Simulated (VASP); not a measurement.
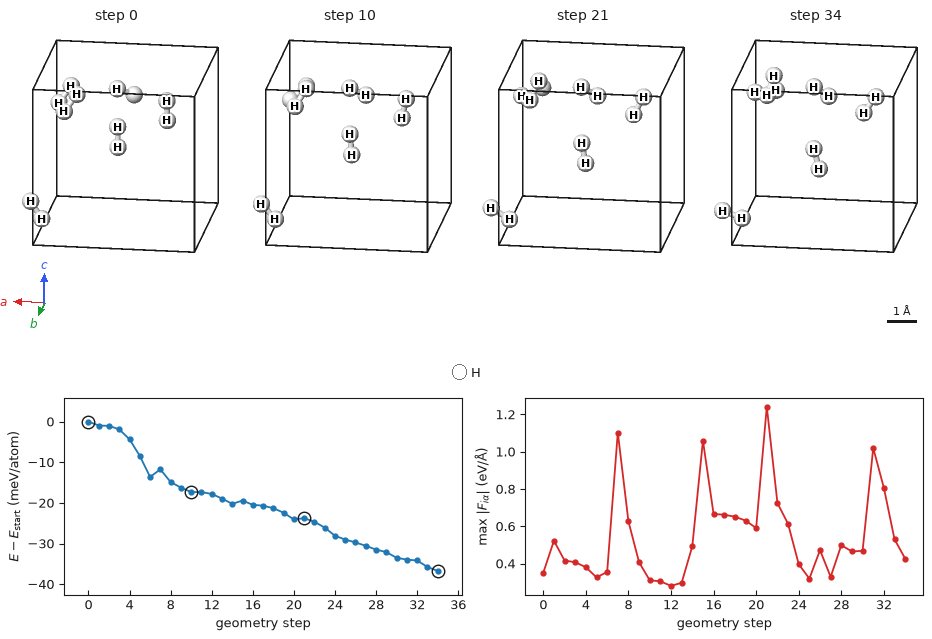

Frames of a relaxation of an amorphous cell of composition H, marked on the history of the run. The picture is a ball-and-stick view of the cell of the calculation, seen from a free direction.

The run lets the atoms move in a fixed cell.

The calculation used Kohn-Sham DFT of a periodic cell, r2SCAN with D3(BJ), VASP PAW PBE potentials, recommended in VASP.

The input:
```
SYSTEM = H
ALGO = Normal
EDIFF = 1E-6
EDIFFG = -0.3
ENCUT = 520
IBRION = 2
ISIF = 2
ISMEAR = -1
ISTART = 1
IVDW = 12
LASPH = .True.
LCHARG = .False.
LMIXTAU = .True.
LREAL = .False.
LWAVE = .False.
METAGGA = R2SCAN
NELM = 100
NSW = 35
PREC = Accurate
SIGMA = 0.02
VDW_A1 = 0.49484001
VDW_A2 = 5.73083694
VDW_S6 = 1.0
VDW_S8 = 0.78981345
```

Command:
```bash
cat potpaw_PBE.64/H/POTCAR > POTCAR
cp INCAR.step1 INCAR
mpirun -np 1 vasp_gam > vasp.out
cp INCAR.step2 INCAR
mpirun -np 1 vasp_gam > vasp.out
```

> What happens along the run?

The relaxation stopped without meeting its thresholds, so the last structure isn't shown to be converged. After 34 geometry steps the energy has fallen by 36.7 meV per atom. Largest force component: 0.35 eV/Å at the start, 0.43 eV/Å at the end. An H atom moves most: 0.94 Å roughly along [0 −1 −3]. The cell doesn't change. Some distances before and after: H–H 0.737 → 0.721 Å, H–H 0.737 → 0.748 Å. From step 0 to 10: H atoms move most (0.32 Å), energy −17.3 meV per atom. From step 10 to 21: H atoms move most (0.38 Å), energy −6.4 meV per atom. From step 21 to 34: an H atom moves most (0.28 Å), energy −13.0 meV per atom.

Limits of the set-up: the periodic images lie only 5.6 Å apart, so the values are limited by the cell's size.

The r2SCAN+D3(BJ) relaxation behind this (12 atoms in its input) lasted 10 min of wall time on one MPI rank of Intel Xeon 6975P-C (Granite Rapids). The host was shared with other jobs, which can slow a run.
